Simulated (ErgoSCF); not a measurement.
# C4H9F (1-fluorobutane) at B3LYP/6-31G(d) (spherical functions)

Aim: the vertical singlet–triplet gap of C4H9F (1-fluorobutane) at B3LYP/6-31G* (spherical functions), from 2 runs. 

Program for the calculation: ErgoSCF 3.8.

4 further runs of the same task are left out: 4 that didn't finish.

## (1) The structure to begin with

The species is C4H9F (14 atoms), meant as a singlet with charge 0. SMILES: `CCCCF`. The shape is that of a PBE0-D4/def2-TZVP optimisation. This is one conformer, not always the lowest.

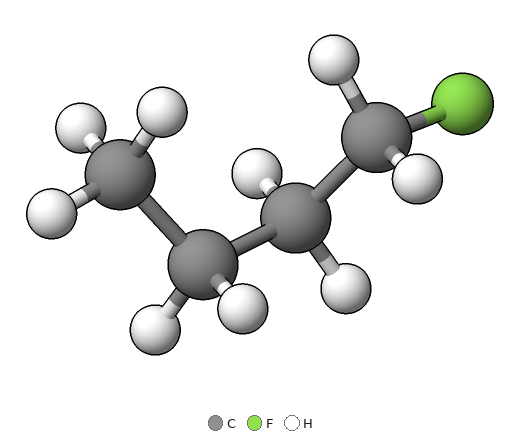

Viewed from a chosen angle; carbon grey, fluorine green, hydrogen white.

## (2) The energy at B3LYP/6-31G(d) (spherical functions)

The input, run.inp:

```
set_nthreads("env")
molecule_inline
C     -2.76300636    -1.24636887    -0.86179070
C     -0.01710202    -0.96907045    -1.66660616
C      1.36185003     1.23504941    -0.42702141
C      1.65477648     0.92948069     2.39144841
F      3.05232343     2.91594190     3.36966514
H     -3.69775939    -2.75023181    -1.92196485
H     -3.81263584     0.50238369    -1.19723599
H     -2.94440117    -1.70710299     1.14243393
H      0.06538452    -0.71473221    -3.71646768
H      1.00525871    -2.72738502    -1.27278724
H      0.35638345     3.00387085    -0.80763115
H      3.24998878     1.42851957    -1.24754050
H     -0.16722186     0.92420836     3.36690614
H      2.65614235    -0.82454420     2.84857316
EOF
scf.convergence_threshold = 1e-06
scf.max_number_of_iterations = 120
tmpdir = "."
scf.output_mulliken_pop = 1
basis = "6-31G*"
XC.sparse_mode = 0
XC.radint = 1e-11
scf.use_diagonalization = 1
XC.angint = 41
run "B3LYP-G"
```

The basis set 6-31G* is read from a file made from the Basis Set Exchange's data (not shown).

On the command line:

```bash
ergo run.inp
```

The log of the run, shortened:

```text
[...]
INDF Weighted mixed functional:
[...]
INSC Energy   1 =       -115.10546004582
[...]
INDE E_LUMO =          0.08216030354
[...]
INSC Energy  20 =       -257.67820682449  ( diff     -0.000000000016257 )
[...]
RESC CONVERGED after  20 iterations.
RESC FINAL ENERGY:       -257.67820682449
[...]
INSC SCF: dipole_moment_x [atomic units] =      -0.36984972
INSC SCF: dipole_moment_y [atomic units] =      -0.49152136
INSC SCF: dipole_moment_z [atomic units] =      -0.37077267
[...]
```

Wall time 100 s (1 thread of Arm Neoverse N1, shared host); peak memory 0.26 GiB.

## (3) The triplet at the same level

The input, job.ego:

```
set_nthreads("env")
molecule_inline Angstrom
C  -1.462120 -0.659550 -0.456040
C  -0.009050 -0.512810 -0.881930
C  0.720660 0.653560 -0.225970
C  0.875670 0.491860 1.265500
F  1.615220 1.543050 1.783150
H  -1.956770 -1.455360 -1.017060
H  -2.017560 0.265850 -0.633550
H  -1.558110 -0.903360 0.604550
H  0.034600 -0.378220 -1.966670
H  0.531960 -1.443270 -0.673530
H  0.188590 1.589580 -0.427380
H  1.719820 0.755940 -0.660170
H  -0.088490 0.489070 1.781690
H  1.405570 -0.436330 1.507400
EOF
basis = "6-31G*"
tmpdir = "."
XC.radint = 1e-11
XC.sparse_mode = 0
scf.max_number_of_iterations = 120
spin_polarization = 2
scf.use_diagonalization = 1
scf.convergence_threshold = 1e-06
scf.output_mulliken_pop = 1
charge = 0
XC.angint = 41
run "B3LYP-G"
```

The basis set 6-31G* is read from a file made from the Basis Set Exchange's data (not shown).

On the command line:

```bash
ergo job.ego
```

The log of the run, shortened:

```text
[...]
INDF Weighted mixed functional:
[...]
INSC Energy   1 =       -115.11624808669
[...]
INDE E_LUMO =         -0.26497051833
[...]
INSC Energy  39 =       -257.33330576654  ( diff     -0.000000000070145 )
[...]
RESC CONVERGED after  39 iterations.
RESC FINAL ENERGY:       -257.33330576654
RESC FINAL <S2> =          2.00336079120
[...]
INSC SCF: dipole_moment_x [atomic units] =      -0.05975217
INSC SCF: dipole_moment_y [atomic units] =      -0.11989952
INSC SCF: dipole_moment_z [atomic units] =       0.20300267
[...]
```

Wall time 5.4 min (1 thread of Arm Neoverse N1, shared host); peak memory 0.46 GiB.

## (4) Outcome

Level: B3LYP/6-31G* (spherical functions).

| quantity | value |
| --- | --- |
| singlet: total energy | -257.67821 Eh |
| singlet: dipole moment | 1.83 D |
| triplet: total energy | -257.33331 Eh |
| triplet: dipole moment | 0.62 D |
| triplet: ⟨S²⟩ | 2.003 |
| vertical energy of the triplet above the singlet | 9.385 eV |

In words: At this shape the triplet lies 9.39 eV (216 kcal/mol) above the singlet.
